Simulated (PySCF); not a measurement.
NMR shielding calculation, with input and output: C4H6F2S2

- system: C4H6F2S2, SMILES FC(F)C1SCCS1
- method: GIAO PBE0/pcSseg-1 NMR shielding, non-relativistic, gas phase (PySCF 2.14.0)

The geometry comes from this level: GFN2-xTB. Figures and captions count atoms from 1; the log counts them from 0 in places.

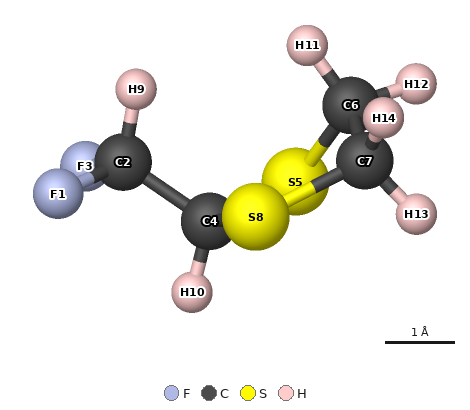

Fig. 1: The structure as given in the input (ball-and-stick view, seen at a tilt; atoms are numbered from 1 in the order of the input). Bond lengths as drawn: C–C 1.51 to 1.52 Å, C–F 1.35 Å, C–H 1.09 to 1.10 Å and C–S 1.81 to 1.84 Å.

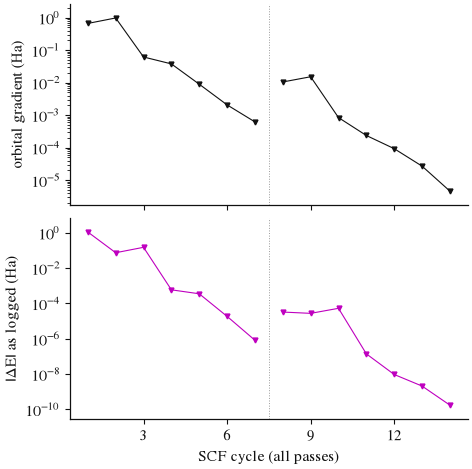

Fig. 2: Convergence of the self-consistent field: orbital gradient and size of the energy change against the SCF cycle. The dotted line marks the change from a coarse to the final integration grid. The first 7 cycles use a coarse grid, the final grid takes over at cycle 8, and the field converges after 14 cycles in all.

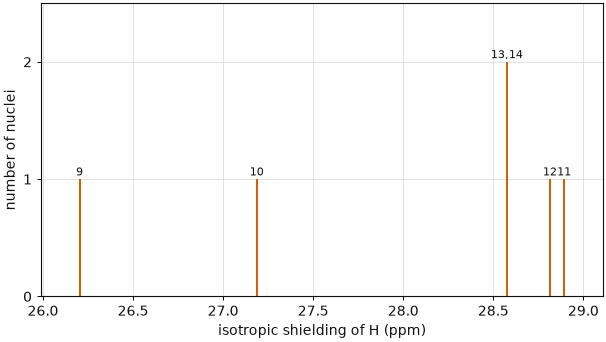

Fig. 3: Isotropic shieldings of the hydrogen nuclei in this fixed geometry, labelled by atom number; shielding grows to the right, so chemical shift grows to the left. The least shielded is H9 (26.2 ppm), the most shielded H11 (28.9 ppm).

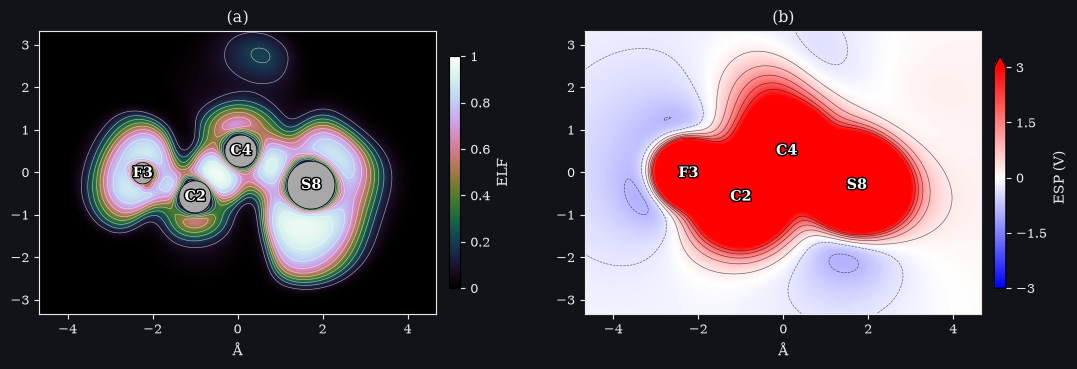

Fig. 4: (a) ELF; (b) molecular electrostatic potential on the plane of atoms C2, C4 and S8. Grey discs, where drawn, cover atomic cores. C–F (1.35 Å): the ELF peaks at about 0.85 between the atoms (a polar covalent bond). C–S (1.84 Å): the ELF peaks at about 0.90 between the atoms, which marks localised, shared-pair bonding.

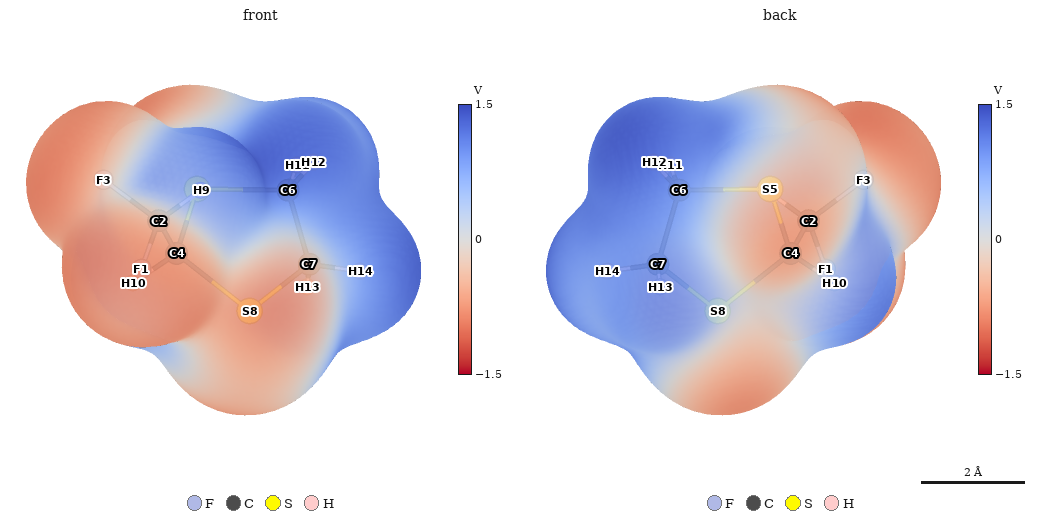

Fig. 5: The electrostatic potential painted on the density surface at 0.002 e/bohr³, seen at a tilt and from behind; red is negative and blue positive. Its dipole moment is 3.43 D.

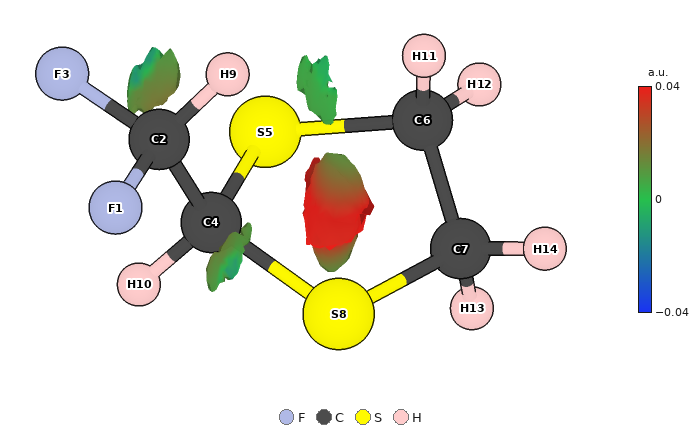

Fig. 6: Non-covalent interaction (NCI) plot: the surface where the reduced density gradient is 0.6, for densities under 0.05 a.u., coloured by sign(λ₂)ρ; seen at a tilt. Between H9 and C2 on one side and H11 and C6 on the other: a weak, van der Waals-like contact (green)

The input that produced these results follows, with the program's output.

### Input file
```
{"job": {"kind": "nmr", "xc": "PBE0", "basis": "pcSseg-1", "pop": true}, "charge": 0, "multiplicity": 1}
F      2.621611     1.233720    -0.624130
C      1.927290     0.403468     0.185281
F      2.838069    -0.423912     0.745487
C      0.898854    -0.390181    -0.613061
S      0.001098    -1.545296     0.458347
C     -1.337874    -0.363632     0.821421
C     -1.770628     0.220896    -0.501661
S     -0.276989     0.776810    -1.403740
H      1.476087     1.009446     0.985658
H      1.410653    -0.965628    -1.386700
H     -0.965015     0.400426     1.504012
H     -2.138285    -0.924305     1.300151
H     -2.275542    -0.525251    -1.114913
H     -2.410007     1.092966    -0.378318
```

The first line tells a small driver script what to run in PySCF; the rest is the geometry in Å.

Run as:
```bash
OMP_NUM_THREADS=1 python <driver script> task.json out
```

### Log
```
coarse grid: 13488 points
cycle   1  E = -1151.2421404639  dE =  1.110e+00  |g| = 6.671e-01  |ddm| = 3.530e+00
cycle   2  E = -1151.1676055134  dE =  7.453e-02  |g| = 9.825e-01  |ddm| = 1.021e+00
cycle   3  E = -1151.3185926653  dE = -1.510e-01  |g| = 6.187e-02  |ddm| = 6.116e-01
cycle   4  E = -1151.3191850245  dE = -5.924e-04  |g| = 3.793e-02  |ddm| = 1.061e-01
cycle   5  E = -1151.3195386949  dE = -3.537e-04  |g| = 9.001e-03  |ddm| = 4.477e-02
cycle   6  E = -1151.3195573303  dE = -1.864e-05  |g| = 2.079e-03  |ddm| = 1.096e-02
cycle   7  E = -1151.3195581597  dE = -8.294e-07  |g| = 6.216e-04  |ddm| = 2.400e-03
final grid: 123768 points
cycle   8  E = -1151.3854009836  dE = -3.270e-05  |g| = 1.054e-02  |ddm| = 2.792e-02
cycle   9  E = -1151.3853733830  dE =  2.760e-05  |g| = 1.525e-02  |ddm| = 2.171e-02
cycle  10  E = -1151.3854266443  dE = -5.326e-05  |g| = 8.440e-04  |ddm| = 1.362e-02
cycle  11  E = -1151.3854267849  dE = -1.406e-07  |g| = 2.375e-04  |ddm| = 1.129e-03
cycle  12  E = -1151.3854267944  dE = -9.563e-09  |g| = 9.335e-05  |ddm| = 2.820e-04
cycle  13  E = -1151.3854267966  dE = -2.116e-09  |g| = 2.707e-05  |ddm| = 1.211e-04
cycle  14  E = -1151.3854267967  dE = -1.758e-10  |g| = 4.614e-06  |ddm| = 3.284e-05
converged SCF energy = -1151.3854267967

GIAO shielding tensors (ppm)
atom      isotropic    diamagn.    paramagn.     s11        s22        s33       span
  0 F      312.743     470.176    -157.433    222.037    350.480    365.712    143.675
  1 C       64.821     243.901    -179.079     47.299     68.896     78.269     30.969
  2 F      294.398     470.006    -175.608    207.072    319.663    356.458    149.386
  3 C      124.650     253.739    -129.089     81.470    143.051    149.428     67.958
  4 S      432.284    1055.332    -623.048    225.789    390.384    680.680    454.891
  5 C      144.637     250.313    -105.676    109.606    157.324    166.981     57.375
  6 C      141.235     250.933    -109.698     99.618    157.462    166.625     67.007
  7 S      443.055    1055.259    -612.204    195.982    436.570    696.613    500.631
  8 H       26.203      28.233      -2.030     24.104     26.641     27.865      3.760
  9 H       27.187      30.081      -2.894     23.620     24.552     33.389      9.769
 10 H       28.894      30.056      -1.162     23.298     26.768     36.615     13.317
 11 H       28.815      29.011      -0.196     22.890     25.908     37.645     14.755
 12 H       28.552      29.545      -0.993     22.391     26.208     37.057     14.666
 13 H       28.599      29.163      -0.564     22.714     25.833     37.251     14.537
```

### Results in brief

| quantity | value |
| --- | --- |
| outcome | converged |
| total energy | −1151.385427 hartree |
| HOMO | −7.05 eV |
| LUMO | −0.30 eV |
| dipole moment | 3.43 D |
| isotropic shielding, F | 294.4 to 312.7 ppm |
| isotropic shielding, C | 64.8 to 144.6 ppm |
| isotropic shielding, S | 432.3 to 443.1 ppm |
| isotropic shielding, H | 26.2 to 28.9 ppm |
| hardware | 1 CPU thread, shared host |
| wall time | 35 s |
| peak memory | 0.75 GiB |

### Remarks

Settings chosen away from the usual ones: PBE0/pcSseg-1.

Hardware: one thread of Arm Neoverse V1. The machine was shared with other jobs.
